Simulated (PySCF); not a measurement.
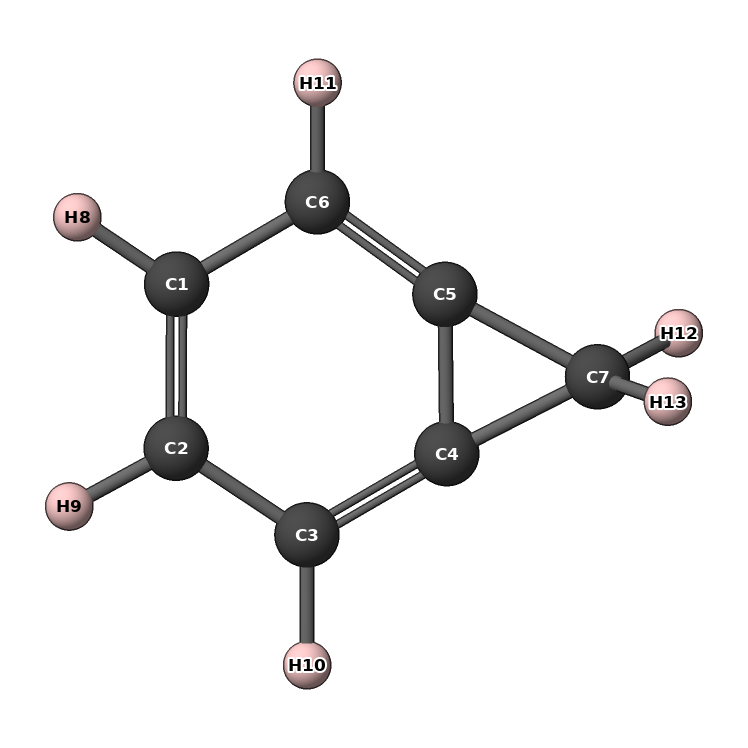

The questions are on isotropic NMR shieldings of the H atoms. Geometry: a frame of a GFN2-xTB molecular-dynamics simulation, not a minimum. Properties computed with GIAO PBE0/pcSseg-1 NMR shielding, non-relativistic, gas phase (PySCF 2.14.0).

Which H atom is the most shielded (lowest chemical shift)?

H13 (27.96 ppm).

Which H atom is the least shielded (highest chemical shift)?

H10 (23.43 ppm).

How wide is the range of H shifts?

4.53 ppm.

Give the isotropic NMR shieldings of the H atoms atom by atom.

```json
{"atom": "H8", "σ (ppm)": "24.54"}
{"atom": "H9", "σ (ppm)": "24.93"}
{"atom": "H10", "σ (ppm)": "23.43"}
{"atom": "H11", "σ (ppm)": "24.56"}
{"atom": "H12", "σ (ppm)": "26.42"}
{"atom": "H13", "σ (ppm)": "27.96"}
```

Time and hardware: the PBE0/pcSseg-1 NMR shielding run behind this (13 atoms in its input) needed 39 s of wall time on one thread (processor not recorded).
